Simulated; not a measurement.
# Scatterers in a Ir chain started as a strip of triangles

Which defect blocks the current most, and in which spin?

Method: DFT PBE, plane waves, PAW; relaxation of a chain's period, in the first sound run; inputs show where later runs differ.

**1. Set-up**

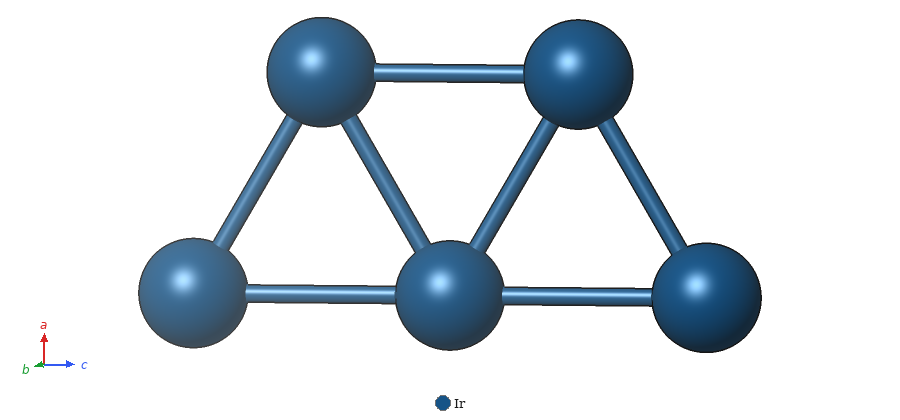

The starting structure, seen from the side, with the c axis across the page (iridium blue). 1×1×2 cells are drawn. Some periodic images of atoms are drawn too.

The cell holds 2 atoms: 2 Ir. Its edges and angles: a = 9.000 Å, b = 7.500 Å, c = 2.759 Å, α = 90.0°, β = 90.0°, γ = 90.0°. Vacuum lies along a and b. The structure's axis is c.

**2. The relaxed wire**

Band widths follow the bond lengths, so the chain is relaxed first. The atoms and the third cell vector are free; the box across stays fixed as vacuum. Moments are seeded so that a magnetic state can form if it lies lower. A Fermi-Dirac smearing is set since the result may be a metal. The pressure printed is a third of the stress's trace over the whole box, vacuum included; only the stress along the axis is relaxed.

The input, input.yaml:

```yaml
crystal:
  lattice:
    - [9.0, 0.0, 0.0]
    - [0.0, 7.5, 0.0]
    - [0.0, 0.0, 2.75937]
  atoms:
    - { symbol: Ir, position: [0.369026667, 0.5, 0.0], spin: 1.0 }
    - { symbol: Ir, position: [0.630973333, 0.5, 0.5], spin: 1.0 }
magnetization:
  spin_polarized: true
kpoints:
  mp_grid: { grid: [1, 1, 29] }
scf:
  occupations: { method: fermi_dirac, width: 0.05 }
hamiltonian:
  xc: pbe
relax:
  cell: { fix: [a, b, alpha, beta, gamma] }
  max_steps: 60
```

Launch:

```sh
$ dft run input.yaml --threads 4 --pin off --max-ram 8192MiB --backend cpu --events-out ev --progress --plain --runs-dir out
```

Numbers of over 12 decimals in the logs are rounded to 6 here.

Output:

```text
Engine: dft, x86_64-unknown-linux-gnu
Pseudopotentials: kind: paw
Pseudopotential: Ir, paw, valence charge 17, recommended cutoff 420 eV (normal), Ir.paw
Functional definition: PBE
  parameter kappa = 0.804
  parameter beta = 0.066725
  exchange = pbe_x(kappa = kappa, mu = beta*pi^2/3)
  correlation = pbe_c(beta = beta)
Crystal: 2 atoms, lattice volume = 186.257 Å³
Basis set: ecut = 420 eV, 3687 PW (Γ), exchange–correlation on 128×108×40 points (8 copies of the dense FFT grid, shifted against one another)
Bands: 22, of which v1, the nominal top of the filled ones, is band 17 counted from 1 (16 counted from 0)
Symmetry: 8 space group operations
Space group: Pmma (ITA 51), of the structure as read, at distance tolerance 5.7e-5 Å
Magnetic group: BNS 51.289 (UNI 387), of the structure as read, at distance tolerance 5.7e-5 Å
k-points: 15 of 29
Non-local potential: Ir, projectors of the file, l = 0: 3, l = 1: 2, l = 2: 2, l = 3: 1
PAW form: soft (Blöchl's): semilocal exchange-correlation on the pseudo side does not see the compensation charge
PAW one-centre angular grid: Ir, 590 points (default); XC on 64 Gauss nodes
Initial density: superposition of atomic densities (neutral atoms: chi_scale 0, normalization atom)
Starting moments: Σ|m| = 2 μB on 2 of 2 sites
Initial wavefunctions: pseudopotential atomic-orbital guess
Functional: x = pbe(κ = 0.804, μ = 0.219515), c = pbe(β = 0.066725)
SCF iter   1: F=—  HF=-23863.303734 eV  |F-HF|=—  |Δ(HF+E_count)|=         —  Δρ=1.26e-2 (↑1.26e-2 ↓1.21e-2)  dr2=1.94e0  dr2_m=5.97e-2  M=2.170 μB ∫|m|=2.173 μB  β_m=0.30  ethr=3.10e-3  ⟨swp⟩=6.0  Hψ=2944  notcnv=0
Mixer restart at iter 1: flushing history
preconditioner: auto → LDOS  [metal: Δε(μ)=0.014 eV  Ē_g=4.392 eV  σ=0.050 eV  W_gap=0.07  n_scr=20 (ndim 8)  ℏωp=11.5 eV  f_vac=0.616  D(μ)=8.11/eV (n_scr^D=72)]
spin=Collinear: LDOS preconditioning applied to the charge; magnetization (m = ρ↑ − ρ↓) channel mixes plain (no charge-response kernel on spin).
SCF iter   2: F=—  HF=-23863.356555 eV  |F-HF|=—  |Δ(HF+E_count)|=   5.28e-2  Δρ=8.31e-3 (↑8.31e-3 ↓7.05e-3)  dr2=4.46e-1  dr2_m=4.25e-2  M=2.311 μB ∫|m|=2.313 μB  β_m=0.43  ethr=3.10e-3  ⟨swp⟩=2.7  Hψ=1258  notcnv=0
SCF iter   3: F=—  HF=-23863.595633 eV  |F-HF|=—  |Δ(HF+E_count)|=   2.39e-1  Δρ=4.00e-3 (↑4.00e-3 ↓3.75e-3)  dr2=3.67e-2  dr2_m=1.76e-2  M=2.522 μB ∫|m|=2.532 μB  β_m=0.66  ethr=1.31e-3  ⟨swp⟩=2.2  Hψ=1041  notcnv=0
SCF iter   4: F=—  HF=-23863.741077 eV  |F-HF|=—  |Δ(HF+E_count)|=         —  Δρ=5.91e-3 (↑5.91e-3 ↓5.61e-3)  dr2=1.04e-2  dr2_m=5.15e-2  M=3.119 μB ∫|m|=3.142 μB  β_m=0.66  ethr=1.08e-4  ⟨swp⟩=2.6  Hψ=1156  notcnv=0
Mixer restart at iter 4: flushing history
SCF iter   5: F=—  HF=-23863.742600 eV  |F-HF|=—  |Δ(HF+E_count)|=   1.52e-3  Δρ=2.98e-3 (↑2.98e-3 ↓2.88e-3)  dr2=1.62e-3  dr2_m=1.38e-2  M=3.208 μB ∫|m|=3.240 μB  β_m=0.83  ethr=3.06e-5  ⟨swp⟩=2.2  Hψ=1212  notcnv=0
SCF iter   6: F=—  HF=-23863.746308 eV  |F-HF|=—  |Δ(HF+E_count)|=   3.71e-3  Δρ=7.43e-4 (↑7.43e-4 ↓6.75e-4)  dr2=7.74e-4  dr2_m=6.83e-4  M=3.348 μB ∫|m|=3.392 μB  β_m=0.77  ethr=4.78e-6  ⟨swp⟩=2.4  Hψ=1506  notcnv=0
SCF iter   7: F=—  HF=-23863.746396 eV  |F-HF|=—  |Δ(HF+E_count)|=   8.79e-5  Δρ=2.04e-4 (↑1.46e-4 ↓2.04e-4)  dr2=5.44e-5  dr2_m=4.29e-5  M=3.365 μB ∫|m|=3.412 μB  β_m=0.86  ethr=2.28e-6  ⟨swp⟩=2.9  Hψ=1244  notcnv=0
SCF iter   8: F=—  HF=-23863.746463 eV  |F-HF|=—  |Δ(HF+E_count)|=   6.72e-5  Δρ=5.51e-5 (↑5.51e-5 ↓4.96e-5)  dr2=2.78e-5  dr2_m=1.76e-6  M=3.377 μB ∫|m|=3.425 μB  β_m=0.78  ethr=1.60e-7  ⟨swp⟩=2.0  Hψ=1190  notcnv=0
SCF iter   9: F=—  HF=-23863.746461 eV  |F-HF|=—  |Δ(HF+E_count)|=   1.89e-6  Δρ=2.19e-5 (↑1.33e-5 ↓2.19e-5)  dr2=8.21e-7  dr2_m=3.54e-7  M=3.379 μB ∫|m|=3.428 μB  β_m=0.83  ethr=8.18e-8  ⟨swp⟩=2.0  Hψ=926  notcnv=0
SCF iter  10: F=—  HF=-23863.746462 eV  |F-HF|=—  |Δ(HF+E_count)|=   3.82e-7  Δρ=9.14e-6 (↑6.27e-6 ↓9.14e-6)  dr2=8.16e-8  dr2_m=7.26e-8  M=3.379 μB ∫|m|=3.428 μB  β_m=0.91  ethr=2.41e-9  ⟨swp⟩=2.5  Hψ=1153  notcnv=0
SCF iter  11: F=—  HF=-23863.746462 eV  |F-HF|=—  |Δ(HF+E_count)|=   1.22e-7  Δρ=4.09e-6 (↑1.05e-6 ↓4.09e-6)  dr2=1.66e-8  dr2_m=8.63e-9  M=3.379 μB ∫|m|=3.427 μB  β_m=0.96  ethr=2.40e-10  ⟨swp⟩=2.5  Hψ=1187  notcnv=0
SCF iter  12: F=-23863.746462 eV  HF=-23863.746462 eV  |F-HF|=4.77e-10  |Δ(HF+E_count)|=   1.19e-8  Δρ=1.09e-6 (↑3.27e-7 ↓1.09e-6)  dr2=1.32e-9  dr2_m=6.74e-10  M=3.379 μB ∫|m|=3.427 μB  ethr=4.89e-11  ⟨swp⟩=1.5  Hψ=2249  notcnv=0
SCF 1 converged in 12 iterations: F = -23863.746462 eV  dr2 = 1.32e-9
  greatest PAW one-centre occupation: 1.001 electrons in one spin orbital (limit 2), on the Ir atom at site 1 (counted from 0), in its partial waves of l = 1
relax step   1: F+E_penalty+E_count = -23863.74646169 eV  Δ(F+E_penalty+E_count) = +0.000e0 eV  max|allowed force component| = 2.865e0 eV/Å  Δτ_max = 0.0000 Å  P = -4.966 GPa  Ω = 186.257 Å³  fix = [a, b, alpha, beta, gamma]  reactions: a -5.784, b -0.161 GPa  (12 SCF iters, dr2 threshold 1.00e-7 eV, accepted)
Crystal: 2 atoms, lattice volume = 180.841 Å³
Basis set: ecut = 420 eV, 3583 PW (Γ), exchange–correlation on 128×108×40 points (8 copies of the dense FFT grid, shifted against one another)
Initial density: handed on by an earlier stage of this run
Starting moments: Σ|m| = 2 μB on 2 of 2 sites; this step starts from the density that it was given
Initial wavefunctions: those handed on with the density
iter 1 solved again at ethr=1.51e-3 eV; its pass at ethr=3.10e-3 eV (dr2=5.13e-1 eV) is discarded
SCF iter   1: F=—  HF=-23864.540440 eV  |F-HF|=—  |Δ(HF+E_count)|=         —  Δρ=1.36e-2 (↑1.36e-2 ↓1.27e-2)  dr2=5.22e-1  dr2_m=2.12e-1  M=2.388 μB ∫|m|=2.457 μB  β_m=0.30  ethr=1.51e-3  ⟨swp⟩=1.0  Hψ=3897  notcnv=0
preconditioner: auto → LDOS  [metal: Δε(μ)=0.017 eV  Ē_g=5.363 eV  σ=0.050 eV  W_gap=0.08  n_scr=20 (ndim 8)  ℏωp=11.7 eV  f_vac=0.657  D(μ)=5.45/eV (n_scr^D=30)]
spin=Collinear: LDOS preconditioning applied to the charge; magnetization (m = ρ↑ − ρ↓) channel mixes plain (no charge-response kernel on spin).
SCF iter   2: F=—  HF=-23864.434758 eV  |F-HF|=—  |Δ(HF+E_count)|=   1.06e-1  Δρ=8.28e-3 (↑8.28e-3 ↓7.49e-3)  dr2=7.23e-2  dr2_m=8.51e-2  M=2.482 μB ∫|m|=2.542 μB  β_m=0.43  ethr=1.51e-3  ⟨swp⟩=2.3  Hψ=1085  notcnv=0
SCF iter   3: F=—  HF=-23864.426215 eV  |F-HF|=—  |Δ(HF+E_count)|=   8.54e-3  Δρ=3.05e-3 (↑3.05e-3 ↓2.68e-3)  dr2=3.81e-3  dr2_m=1.19e-2  M=2.523 μB ∫|m|=2.573 μB  β_m=0.59  ethr=2.13e-4  ⟨swp⟩=2.6  Hψ=1173  notcnv=0
[...]
relax step   5: F+E_penalty+E_count = -23864.70233883 eV  Δ(F+E_penalty+E_count) = +1.962e-3 eV  max|allowed force component| = 2.325e-1 eV/Å  Δτ_max = 0.0207 Å  P = +0.644 GPa  Ω = 162.813 Å³  energy of the carried Pulay correction = +1.646e-3 eV  fix = [a, b, alpha, beta, gamma]  (8 SCF iters, dr2 threshold 2.00e-7 eV, rejected (line search))
[...]
relax step   6: F+E_penalty+E_count = -23864.71018406 eV  Δ(F+E_penalty+E_count) = -5.884e-3 eV  max|allowed force component| = 4.108e-2 eV/Å  Δτ_max = 0.0204 Å  P = -0.164 GPa  Ω = 164.824 Å³  energy of the carried Pulay correction = +1.497e-3 eV  fix = [a, b, alpha, beta, gamma]  reactions: a -0.094, b -0.161 GPa  (12 SCF iters, accepted)
[...]
relax step   7: F+E_penalty+E_count = -23864.71041222 eV  Δ(F+E_penalty+E_count) = -2.282e-4 eV  max|allowed force component| = 1.091e-2 eV/Å  Δτ_max = 0.0007 Å  P = -0.039 GPa  Ω = 164.547 Å³  energy of the carried Pulay correction = +1.517e-3 eV  fix = [a, b, alpha, beta, gamma]  reactions: a +0.020, b -0.161 GPa  (7 SCF iters, dr2 threshold 1.41e-7 eV, accepted)
[...]
relax step   8: F+E_penalty+E_count = -23864.71041786 eV  Δ(F+E_penalty+E_count) = -5.641e-6 eV  max|allowed force component| = 2.962e-4 eV/Å  Δτ_max = 0.0005 Å  P = -0.054 GPa  Ω = 164.546 Å³  energy of the carried Pulay correction = +1.517e-3 eV  fix = [a, b, alpha, beta, gamma]  reactions: a -0.003, b -0.161 GPa  (5 SCF iters, dr2 threshold 7.44e-9 eV, accepted)
Basis set: ecut = 420 eV, 3191 PW (Γ), exchange–correlation on 128×108×36 points (8 copies of the dense FFT grid, shifted against one another)
Initial wavefunctions: pseudopotential atomic-orbital guess (no wavefunctions were taken with the density)
iter 1 solved again at ethr=8.67e-7 eV; its pass at ethr=3.10e-3 eV (dr2=2.95e-4 eV) is discarded
SCF iter   1: F=—  HF=-23864.707265 eV  |F-HF|=—  |Δ(HF+E_count)|=         —  Δρ=1.38e-4 (↑1.38e-4 ↓1.31e-4)  dr2=2.31e-5  dr2_m=8.01e-8  M=1.290 μB ∫|m|=1.300 μB  β_m=0.65  ethr=8.67e-7  ⟨swp⟩=3.1  Hψ=4766  notcnv=0
preconditioner: auto → LDOS  [metal: Δε(μ)=0.053 eV  Ē_g=5.498 eV  σ=0.050 eV  W_gap=0.26  n_scr=10 (ndim 8)  ℏωp=12.3 eV  f_vac=0.637  D(μ)=5.18/eV (n_scr^D=30)]
spin=Collinear: LDOS preconditioning applied to the charge; magnetization (m = ρ↑ − ρ↓) channel mixes plain (no charge-response kernel on spin).
SCF iter   2: F=—  HF=-23864.707270 eV  |F-HF|=—  |Δ(HF+E_count)|=   5.28e-6  Δρ=4.51e-5 (↑4.51e-5 ↓4.26e-5)  dr2=1.94e-6  dr2_m=2.38e-7  M=1.291 μB ∫|m|=1.301 μB  β_m=0.56  ethr=6.79e-8  ⟨swp⟩=2.6  Hψ=1196  notcnv=0
SCF iter   3: F=—  HF=-23864.707273 eV  |F-HF|=—  |Δ(HF+E_count)|=   2.45e-6  Δρ=1.54e-5 (↑1.54e-5 ↓1.45e-5)  dr2=3.25e-7  dr2_m=1.19e-7  M=1.292 μB ∫|m|=1.301 μB  β_m=0.69  ethr=5.71e-9  ⟨swp⟩=2.2  Hψ=1005  notcnv=0
SCF iter   4: F=—  HF=-23864.707273 eV  |F-HF|=—  |Δ(HF+E_count)|=   3.52e-7  Δρ=6.57e-6 (↑6.39e-6 ↓6.57e-6)  dr2=6.97e-8  dr2_m=4.94e-8  M=1.292 μB ∫|m|=1.301 μB  β_m=0.78  ethr=9.55e-10  ⟨swp⟩=2.0  Hψ=931  notcnv=0
SCF iter   5: F=—  HF=-23864.707273 eV  |F-HF|=—  |Δ(HF+E_count)|=   3.76e-8  Δρ=4.02e-6 (↑2.71e-6 ↓4.02e-6)  dr2=1.94e-8  dr2_m=1.30e-8  M=1.292 μB ∫|m|=1.302 μB  β_m=0.78  ethr=2.05e-10  ⟨swp⟩=2.3  Hψ=1113  notcnv=0
SCF iter   6: F=—  HF=-23864.707273 eV  |F-HF|=—  |Δ(HF+E_count)|=   4.66e-9  Δρ=1.59e-6 (↑1.21e-6 ↓1.59e-6)  dr2=2.34e-9  dr2_m=2.34e-9  M=1.293 μB ∫|m|=1.302 μB  β_m=0.89  ethr=5.71e-11  ⟨swp⟩=2.4  Hψ=1116  notcnv=0
SCF iter   7: F=—  HF=-23864.707273 eV  |F-HF|=—  |Δ(HF+E_count)|=   2.13e-9  Δρ=3.59e-7 (↑3.51e-7 ↓3.59e-7)  dr2=2.85e-10  dr2_m=1.07e-10  M=1.293 μB ∫|m|=1.302 μB  β_m=0.84  ethr=6.89e-12  ⟨swp⟩=2.5  Hψ=1255  notcnv=0
SCF iter   8: F=—  HF=-23864.707273 eV  |F-HF|=—  |Δ(HF+E_count)|=   2.70e-9  Δρ=1.47e-7 (↑7.65e-8 ↓1.47e-7)  dr2=2.33e-11  dr2_m=1.11e-11  M=1.293 μB ∫|m|=1.302 μB  β_m=0.92  ethr=1.00e-12  ⟨swp⟩=2.5  Hψ=1219  notcnv=0
SCF iter   9: F=—  HF=-23864.707273 eV  |F-HF|=—  |Δ(HF+E_count)|=  6.18e-11  Δρ=4.98e-8 (↑4.98e-8 ↓3.82e-8)  dr2=1.36e-12  dr2_m=2.59e-12  M=1.293 μB ∫|m|=1.302 μB  β_m=0.96  ethr=1.00e-12  ⟨swp⟩=1.0  Hψ=661  notcnv=0
SCF iter  10: F=-23864.707273 eV  HF=-23864.707273 eV  |F-HF|=3.64e-12  |Δ(HF+E_count)|=  3.64e-12  Δρ=3.58e-8 (↑1.72e-8 ↓3.58e-8)  dr2=1.65e-12  dr2_m=6.67e-13  M=1.293 μB ∫|m|=1.302 μB  ethr=1.00e-12  ⟨swp⟩=4.6  Hψ=2785  notcnv=0
SCF 9 converged in 10 iterations: F = -23864.707273 eV  dr2 = 1.65e-12
relax step   9: F+E_penalty+E_count = -23864.70727331 eV  Δ(F+E_penalty+E_count) = +3.145e-3 eV  max|allowed force component| = 7.543e-4 eV/Å  Δτ_max = 0.0000 Å  P = -0.049 GPa  Ω = 164.546 Å³  fix = [a, b, alpha, beta, gamma]  reactions: a +0.004, b -0.160 GPa  stress off target by 9.95e-3 GPa on what of the cell is left free  SCF on the basis re-selected at this cell (its energy is not comparable with the rows above)  (10 SCF iters)
basis re-selected at this cell: Δ(F+E_penalty+E_count) = +3.145e-3 eV, ΔP = +0.006 GPa vs the last step (what re-selecting the basis moved, of the pressure what is left beyond the Pulay correction that the steps carried, after the strain that the cell walked since its last selection, with what the two solves' SCF thresholds leave and, on support functions, any second-order correction that the steps lacked; it is no measure of the basis error at this ecutwfc). The dense FFT grid was sized anew with the basis: this SCF ran on 64×54×18 points, the steps before it on 64×54×20, so part of this shift can come from that change (see relax.cell in the input reference). [rest of the remark cut]
SCF converged after 10 iterations
Magnetization: 1.2927 μB (17.6463 up, 16.3537 down)
Absolute magnetization: 1.3021 μB (∫|ρ↑−ρ↓|, with the PAW one-centre terms)
Spin contamination: 0.0069 ħ² per cell (⟨S²⟩ above its minimum at these occupations)
Per-site moments (μB) at R_I (Å): [(0.498580, 1.005561), (0.498580, 1.005561)]
Free energy (F): -23864.707273 eV
Harris-Foulkes:  -23864.707273 eV  (|F-HF|=3.64e-12)
Internal energy: -23864.664542 eV  (E = F + TS)
E sigma→0 (E₀):  -23864.685908 eV
Entropy (-TS):   -0.042731 eV (-21.366 meV/atom)
Fermi energy:    -0.176532 eV
--- Per-component energies (eV) ---
  E_band       = -1000.554937
  E_kinetic    = 1239.708273
  E_local      = -10467.169133  (includes V_loc(G=0)·N_el)
  E_nonlocal   = 151.454710
  E_hartree    = 4566.097375
  E_xc         = -529.062299
  E_vxc        = -590.523984  (∫ρ·V_xc dr)
  E_paw        = -18448.426450  (= ΣΔE_a)
  E_vpaw       = -466.219717  (= ΣTr[D̂ρ^β])
  E_aug_tail   = 0.000126  (compensation charges beyond the density's cutoff)
  E_ewald      = -377.267144
  E_smearing   = -0.042731  (= −TS)
  E_closure    = 0.000000  (closes the sum)
  Σ components = -23864.707273   (vs F -23864.707273, Δ=0.00e0)
--- Forces (eV/Å), atoms counted from 1 ---
  atom   1  Ir    -0.00075427     0.00000000     0.00000000
  atom   2  Ir     0.00075427     0.00000000     0.00000000
  max |Σ_I F_I| component: 1.08e-19 eV/Å
--- Stress (GPa, compression-positive) ---
        0.004260       0.000000       0.000000
        0.000000      -0.159995       0.000000
        0.000000       0.000000       0.009954
  P = ⅓ Tr σ = -0.0486 GPa (-0.486 kbar)
--- Relaxed structure (8 steps of the walk, 7 accepted, 1 SCFs on fresh bases) ---
  F+E_penalty+E_count = -23864.70727331 eV   max|allowed force component| = 7.543e-4 eV/Å   (the final SCF, on the basis selected at the relaxed cell)
  cell:  # Å, volume = 164.5464 Å³
    - [9.0, 0.0, 0.0]
    - [0.0, 7.5, 0.0]
    - [0.0, 0.0, 2.437724]
  atoms:
    - { symbol: Ir, position: [0.375548, 0.5, 0.0] }
    - { symbol: Ir, position: [0.624452, 0.5, 0.5] }
```

It took 7.6 s on 4 threads of AMD EPYC 9R45, shared host; peak memory 0.56 GiB.

The steps of the relaxation:

```
step  energy less that of the first step (eV)  largest force component (eV/Å)  pressure (GPa)  volume (Å³)
   1                                   0.0000                          2.8649           -4.97       186.26
   2                                  -0.6869                          1.6273            0.19       180.84
   3                                  -0.9197                          0.4644           -1.13       171.66
   4                                  -0.9578                          0.2452            0.05       166.00
   5                                  -0.9559                          0.2325            0.64       162.81
   6                                  -0.9637                          0.0411           -0.16       164.82
   7                                  -0.9640                          0.0109           -0.04       164.55
   8                                  -0.9640                          0.0003           -0.05       164.55
  9*                                  -0.9608                          0.0008           -0.05       164.55
```

Relaxation steps marked * repeat the geometry before them on a plane-wave basis chosen anew for their cell, so energy and pressure can jump there. Relaxation step 5 was tried and not accepted.

Forces are held to the 8 operations that the run works with; a distortion that breaks them can't arise in this run.

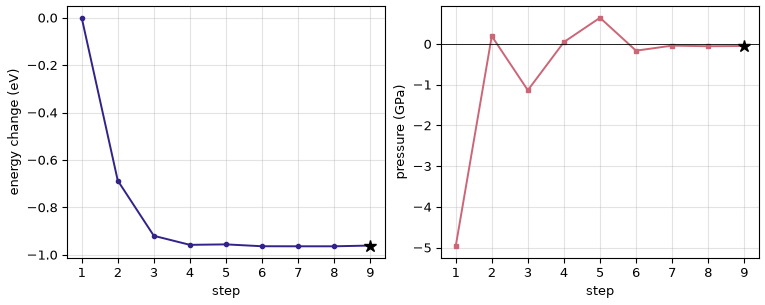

Energy and pressure along the relaxation. Stars mark steps on a basis chosen anew.

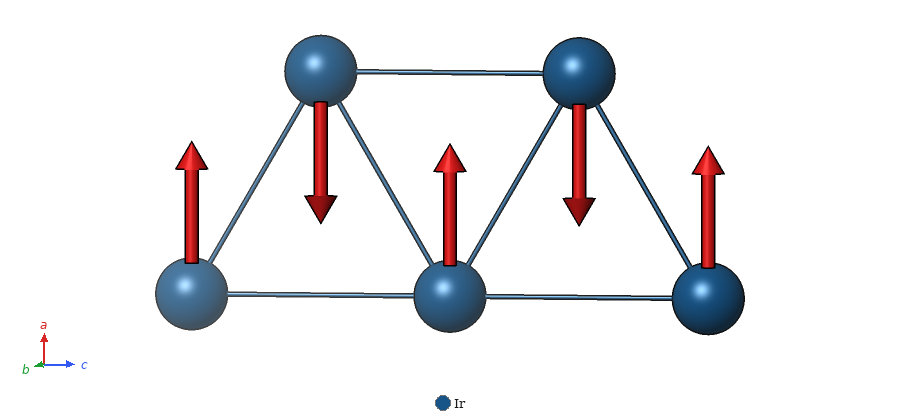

Displacements in the relaxation, exaggerated, measured against the changing cell; the longest in the cell stands for 0.06 Å. 1×1×2 cells are drawn. Some periodic images of atoms are drawn too.

```
cell as run  before  after   change
      c (Å)   2.759  2.438  -11.7 %
```

The atoms that moved most (Å, along periodic axes as changes of fractional coordinates times the final cell, across vacuum about the mean position):

```csv
atom,dx,dy,dz,length
Ir1,0.059,0.000,0.000,0.059
Ir2,-0.059,0.000,0.000,0.059
```

The relaxed structure:

```cif
data_structure
_symmetry_space_group_name_H-M 'P 1'
_symmetry_Int_Tables_number 1
_cell_length_a 9.0000
_cell_length_b 7.5000
_cell_length_c 2.4377
_cell_angle_alpha 90.000
_cell_angle_beta 90.000
_cell_angle_gamma 90.000
_cell_volume 164.55
loop_
_atom_site_label
_atom_site_type_symbol
_atom_site_fract_x
_atom_site_fract_y
_atom_site_fract_z
_atom_site_occupancy
Ir1 Ir 0.37555 0.50000 0.00000 1
Ir2 Ir 0.62445 0.50000 0.50000 1
```

Numbers from this step:

```yaml
energy_at_zero_smearing: -23864.6859 eV
total_moment: 1.293 μB
absolute_moment: 1.302 μB
cell_length_along_the_wire: 2.438 Å
```

Site moment by atom:

```csv
atom,site moment (μB)
Ir1,0.499
Ir2,0.499
```

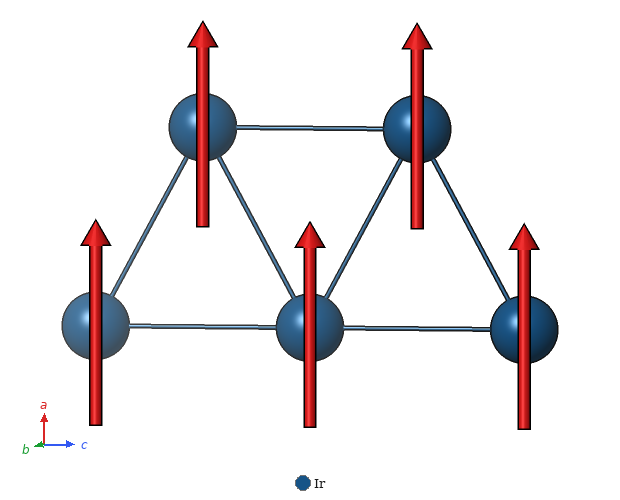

Site moment as arrows, the longest 0.499 μB. Up and down stand for the sign. Arrows give size and sign along the axis of quantisation, drawn up and down the page. 1×1×2 cells are drawn. Some periodic images of atoms are drawn too.

The cell's length comes to 2.438 Å with an absolute moment of 1.30 μB a cell.

[end of part 1 of 4]

[Logs are printed without paths, hosts, clocks, repeated set-up lines and the standing remarks that a program may print on its own settings, such as how far it seeks lower states.]

[Hosts, paths, dates, database ids (printed as entryN), source tags and the programs' standing remarks are cut or masked in the printed files.]
